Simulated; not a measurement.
Geometry relaxation of InNH$_{2}$

- system: InNH$_{2}$
- method: PBE0/def2-SVP, RKS, core potentials def2-SVP

Figures and captions count atoms from 1; the log counts them from 0 in places.

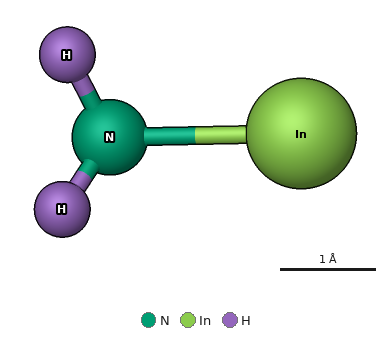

Figure 1. The input geometry (ball-and-stick view, seen on its broad side). Sticks mark near contacts. Bond lengths as drawn: H–N 1.01 to 1.02 Å and In–N 2.07 Å.

Results in brief:

| quantity | value |
| --- | --- |
| outcome | converged |
| total energy | −245.989247 hartree |
| basis functions | 50 |
| largest force | 0.001 eV/Å |
| SCF solution under orbital rotations | stable |
| dipole moment | 0.52 D |
| hardware | 1 thread of Arm Neoverse V2, 24 GiB of memory available, shared host |
| wall time | 9 s |
| peak memory | 0.11 GiB |

Input file:
```yaml
crystal:
  periodic: [false, false, false]
  atoms:
    - {symbol: N, position_ang: [-0.142600, 0.808600, -0.493900]}
    - {symbol: In, position_ang: [-0.411600, -1.217800, -0.153300]}
    - {symbol: H, position_ang: [-0.999700, 1.283800, -0.756700]}
    - {symbol: H, position_ang: [0.212300, 1.263200, 0.343800]}
basis:
  gaussian:
    orbitals: def2-SVP
hamiltonian:
  xc: {name: PBE0}
relax: {}
```

Run as:
```bash
dft run input.yaml --threads 1 --pin off --max-ram 3480MiB --events-out events.jsonl --progress --plain --runs-dir runs
```

The program's output:
```
The last accepted step is kept in runs//last_step.txt (removed where the run ends without a failure and the disk answers)
Functional definition: PBE0
  name "PBE0"
  parameter a = 0.25
  parameter kappa = 0.804
  parameter beta = 0.06672455060314922
  exchange = (1 - a)*pbe_x(kappa = kappa, mu = beta*pi^2/3) + a*exact_x
  correlation = pbe_c(beta = beta)
639 factors; integrals over basis functions are off by at most 2.0e-4 eV
mean field evaluation 1: about -6686.1253 eV, gradient 5.8e1 eV
mean field evaluation 2: about -6638.3320 eV, gradient 1.2e2 eV
mean field evaluation 4: about -6693.5720 eV, gradient 2.3e0 eV
mean field evaluation 8: about -6693.5888 eV, gradient 2.8e-2 eV
mean field -6693.58875755 eV, -245.9848497627 hartree, gradient 1.2e-5 eV, S^2 0.000000; 0 other end points of the search recorded, 0 dependent functions left out
the calculation of the forces begins
reference -6693.58878257 eV, -245.9848506818 hartree; 15, 15 occupied and 35, 35 virtual orbitals, 639 factors
relax step   1: F+E_penalty+E_count = -6693.58875755 eV  Δ(F+E_penalty+E_count) = +0.000e0 eV  max|allowed force component| = 7.220e-1 eV/Å  Δτ_max = 0.0000 Å  (23 SCF iters, accepted)
these checks for a lower state are left out or cut short: starts, cluster_reference, orbital_swaps, neighbouring_geometries, increment
639 factors; integrals over basis functions are off by at most 2.0e-4 eV
mean field evaluation 16: about -6693.5201 eV, gradient 7.9e0 eV
mean field -6693.66130193 eV, -245.9875157193 hartree, gradient 1.5e-5 eV, S^2 0.000000; 0 other end points of the search recorded, 0 dependent functions left out
the calculation of the forces begins
reference -6693.66132713 eV, -245.9875166455 hartree; 15, 15 occupied and 35, 35 virtual orbitals, 639 factors
relax step   2: F+E_penalty+E_count = -6693.66130193 eV  Δ(F+E_penalty+E_count) = -7.254e-2 eV  max|allowed force component| = 4.738e-1 eV/Å  Δτ_max = 0.1012 Å  (26 SCF iters, accepted)
these checks for a lower state are left out or cut short: starts, cluster_reference, orbital_swaps, neighbouring_geometries, increment
639 factors; integrals over basis functions are off by at most 2.1e-4 eV
mean field -6693.68794240 eV, -245.9884947384 hartree, gradient 7.9e-6 eV, S^2 0.000000; 0 other end points of the search recorded, 0 dependent functions left out
the calculation of the forces begins
reference -6693.68796748 eV, -245.9884956601 hartree; 15, 15 occupied and 35, 35 virtual orbitals, 639 factors
relax step   3: F+E_penalty+E_count = -6693.68794240 eV  Δ(F+E_penalty+E_count) = -2.664e-2 eV  max|allowed force component| = 2.852e-1 eV/Å  Δτ_max = 0.0869 Å  (26 SCF iters, accepted)
these checks for a lower state are left out or cut short: starts, cluster_reference, orbital_swaps, neighbouring_geometries, increment
639 factors; integrals over basis functions are off by at most 2.0e-4 eV
mean field evaluation 32: about -6693.7067 eV, gradient 1.6e-1 eV
mean field -6693.70689383 eV, -245.9891911907 hartree, gradient 1.6e-5 eV, S^2 0.000000; 0 other end points of the search recorded, 0 dependent functions left out
the calculation of the forces begins
reference -6693.70691904 eV, -245.9891921173 hartree; 15, 15 occupied and 35, 35 virtual orbitals, 639 factors
relax step   4: F+E_penalty+E_count = -6693.70689383 eV  Δ(F+E_penalty+E_count) = -1.895e-2 eV  max|allowed force component| = 1.668e-1 eV/Å  Δτ_max = 0.1136 Å  (25 SCF iters, accepted)
these checks for a lower state are left out or cut short: starts, cluster_reference, orbital_swaps, neighbouring_geometries, increment
639 factors; integrals over basis functions are off by at most 2.0e-4 eV
mean field -6693.70828115 eV, -245.9892421739 hartree, gradient 1.8e-5 eV, S^2 0.000000; 0 other end points of the search recorded, 0 dependent functions left out
the calculation of the forces begins
reference -6693.70830635 eV, -245.9892430997 hartree; 15, 15 occupied and 35, 35 virtual orbitals, 639 factors
relax step   5: F+E_penalty+E_count = -6693.70828115 eV  Δ(F+E_penalty+E_count) = -1.387e-3 eV  max|allowed force component| = 9.325e-2 eV/Å  Δτ_max = 0.0152 Å  (23 SCF iters, accepted)
these checks for a lower state are left out or cut short: starts, cluster_reference, orbital_swaps, neighbouring_geometries, increment
639 factors; integrals over basis functions are off by at most 2.0e-4 eV
mean field -6693.70837080 eV, -245.9892454683 hartree, gradient 4.1e-6 eV, S^2 0.000000; 0 other end points of the search recorded, 0 dependent functions left out
the calculation of the forces begins
reference -6693.70839599 eV, -245.9892463941 hartree; 15, 15 occupied and 35, 35 virtual orbitals, 639 factors
relax step   6: F+E_penalty+E_count = -6693.70837080 eV  Δ(F+E_penalty+E_count) = -8.964e-5 eV  max|allowed force component| = 1.712e-2 eV/Å  Δτ_max = 0.0027 Å  (21 SCF iters, accepted)
these checks for a lower state are left out or cut short: starts, cluster_reference, orbital_swaps, neighbouring_geometries, increment
639 factors; integrals over basis functions are off by at most 2.0e-4 eV
mean field -6693.70837391 eV, -245.9892455828 hartree, gradient 2.7e-5 eV, S^2 0.000000; 0 other end points of the search recorded, 0 dependent functions left out
the calculation of the forces begins
reference -6693.70839910 eV, -245.9892465086 hartree; 15, 15 occupied and 35, 35 virtual orbitals, 639 factors
relax step   7: F+E_penalty+E_count = -6693.70837391 eV  Δ(F+E_penalty+E_count) = -3.116e-6 eV  max|allowed force component| = 1.097e-3 eV/Å  Δτ_max = 0.0010 Å  (18 SCF iters, accepted)
639 factors; integrals over basis functions are off by at most 2.0e-4 eV
mean field evaluation 64: about -6693.7084 eV, gradient 3.3e-4 eV
```

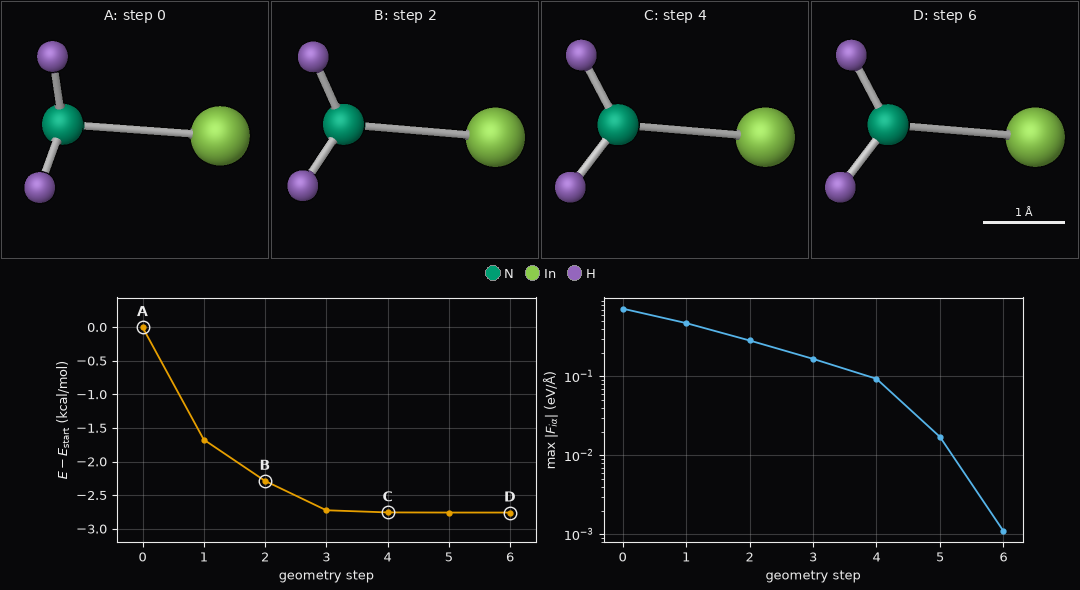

Figure 2. Frames of the relaxation (ball-and-stick view, seen at a tilt) above the curves, on which the letters mark them (the first geometry is step 0 here and step 1 in the log).

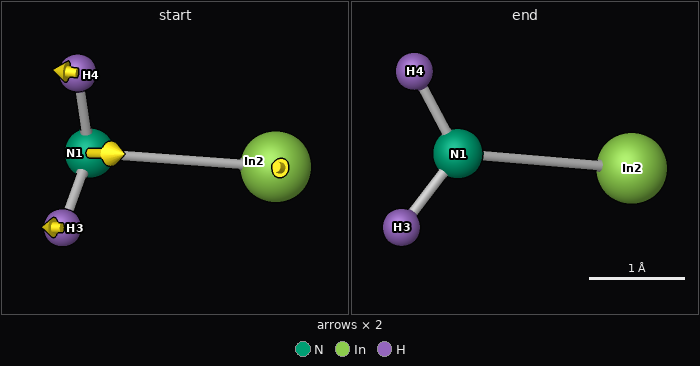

Figure 3. Before (left) and after (right) the relaxation, at one scale (ball-and-stick view, seen at a tilt). The yellow arrows give the displacements, magnified 2 times. N1 moves most after the best rigid fit: 0.30 Å. Largest moves by element: N 0.30 Å, H 0.15 Å, In 0.13 Å. Among the contacts that change: N1–In2 2.072 → 2.086 Å. Among the angles that change: In2–N1–H4 110.3° → 125.9°, In2–N1–H3 113.0° → 125.9°. The energy falls by 2.76 kcal/mol in 6 geometry steps. The largest force component goes from 0.72 to 0.0011 eV/Å. (Atoms are counted from 1 in the order of the input.)

```
mean field -6693.70837391 eV, -245.9892455828 hartree, gradient 2.7e-5 eV, S^2 0.000000; 1 other end points of the search recorded, 0 dependent functions left out
the calculation of the forces begins
reference -6693.70839910 eV, -245.9892465086 hartree; 15, 15 occupied and 35, 35 virtual orbitals, 639 factors
Total energy: -6693.70839910 eV, -245.9892465086 hartree
Atom 0 at    -0.330970     0.756933    -0.271420 Å, force     0.000430     0.001097    -0.000671 eV/Å
Atom 1 at    -0.375819    -1.327627    -0.207652 Å, force    -0.000097    -0.000077     0.000140 eV/Å
Atom 2 at    -0.928640     1.350449    -0.843631 Å, force    -0.000101    -0.000520     0.000325 eV/Å
Atom 3 at     0.293829     1.358045     0.262603 Å, force    -0.000232    -0.000500     0.000206 eV/Å
Dipole moment:     0.002782     0.107759    -0.003812 e Å
```

Trajectory as extended XYZ (Å, eV, eV/Å), 7 frames, from step=1 to step=7:
```
4
Properties=species:S:1:pos:R:3:forces:R:3 step=1 energy=-6693.58876
N    -0.1426    0.8086   -0.4939    0.0049  -0.0693   0.1263
In   -0.4116   -1.2178   -0.1533   -0.0014  -0.7220  -0.0180
H    -0.9997    1.2838   -0.7567   -0.1345   0.3932  -0.1470
H     0.2123    1.2632    0.3438    0.1310   0.3981   0.0387
4
Properties=species:S:1:pos:R:3:forces:R:3 step=2 energy=-6693.66130
N    -0.1953    0.7759   -0.4293   -0.2937   0.2646   0.4738
In   -0.4040   -1.3174   -0.1695    0.0568   0.2542  -0.0785
H    -0.9810    1.3418   -0.7836    0.3705  -0.2410   0.0506
H     0.2387    1.3374    0.3224   -0.1336  -0.2778  -0.4459
4
Properties=species:S:1:pos:R:3:forces:R:3 step=3 energy=-6693.68794
N    -0.2460    0.7490   -0.3641   -0.1074   0.2852   0.1138
In   -0.3950   -1.3166   -0.1878    0.0108  -0.1796  -0.0090
H    -0.9462    1.3480   -0.7932   -0.1593  -0.0530  -0.2405
H     0.2456    1.3574    0.2850    0.2559  -0.0526   0.1356
4
Properties=species:S:1:pos:R:3:forces:R:3 step=4 energy=-6693.70689
N    -0.3227    0.7509   -0.2804   -0.0081   0.1668   0.0073
In   -0.3777   -1.3329   -0.2056    0.0021   0.0052  -0.0022
H    -0.9264    1.3560   -0.8352   -0.0389  -0.0862  -0.0404
H     0.2853    1.3637    0.2611    0.0449  -0.0858   0.0353
4
Properties=species:S:1:pos:R:3:forces:R:3 step=5 energy=-6693.70828
N    -0.3317    0.7584   -0.2706   -0.0003  -0.0933   0.0019
In   -0.3757   -1.3287   -0.2078    0.0005   0.0360  -0.0007
H    -0.9284    1.3502   -0.8440   -0.0197   0.0287  -0.0184
H     0.2942    1.3578    0.2623    0.0196   0.0285   0.0172
4
Properties=species:S:1:pos:R:3:forces:R:3 step=6 energy=-6693.70837
N    -0.3303    0.7567   -0.2721   -0.0006   0.0171  -0.0008
In   -0.3760   -1.3274   -0.2075   -0.0001  -0.0067   0.0002
H    -0.9290    1.3504   -0.8434    0.0057  -0.0055   0.0052
H     0.2937    1.3580    0.2630   -0.0050  -0.0050  -0.0045
4
Properties=species:S:1:pos:R:3:forces:R:3 step=7 energy=-6693.70837
N    -0.3310    0.7569   -0.2714    0.0004   0.0011  -0.0007
In   -0.3758   -1.3276   -0.2077   -0.0001  -0.0001   0.0001
H    -0.9286    1.3504   -0.8436   -0.0001  -0.0005   0.0003
H     0.2938    1.3580    0.2626   -0.0002  -0.0005   0.0002
```

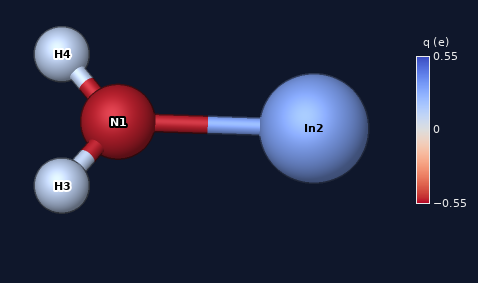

Figure 4. Mulliken charges, as the colour of each atom (ball-and-stick view, seen at a tilt; atoms are numbered from 1 in the order of the input). By element: N −0.52, In +0.30 and H +0.11 e.
